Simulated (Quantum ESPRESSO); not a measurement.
# The band structure of ZrS₂

A single layer of ZrS₂ with a hexagonal cell, 2.9 Å from its lowest to its highest nuclei, with a = 3.686 Å in the plane. These bands were taken from a PBE calculation by Quantum ESPRESSO (a plane-wave cutoff of 789 eV). Dots are the computed points. Zero is the top of the valence band.

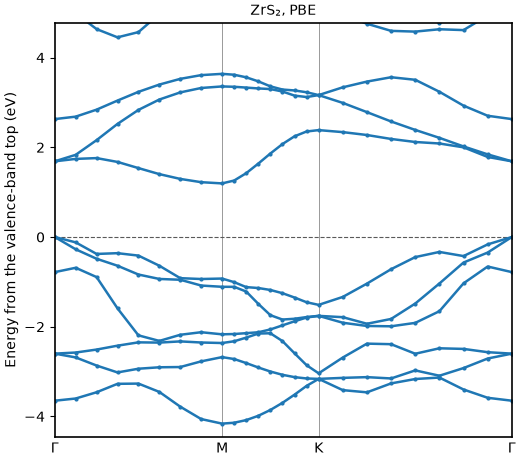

Along this path the valence-band top lies at Γ and the conduction-band bottom at M. That makes an indirect gap of 1.20 eV. Vertical transitions start at 1.69 eV, at Γ. The top valence bands (6 of them) reach down to −4.2 eV. PBE as a rule gives too small a gap, so the measured one is probably larger.

Measured cost of this study's runs, whether or not they are used above (Quantum ESPRESSO's pw.x, PBE, ZrS2, 3 atoms, cutoff 58 Ry), all on 4 MPI ranks of Arm Neoverse V1, shared host:

| run | k-mesh | wall time |
| --- | --- | --- |
| SCF | 9×9×1 | 11 s |
| bands at fixed density | – | 8.6 s |

Each time is that of one step. Some steps read the files of earlier runs, which need not all be listed here.

[This study's Quantum ESPRESSO runs used version 7.5.]
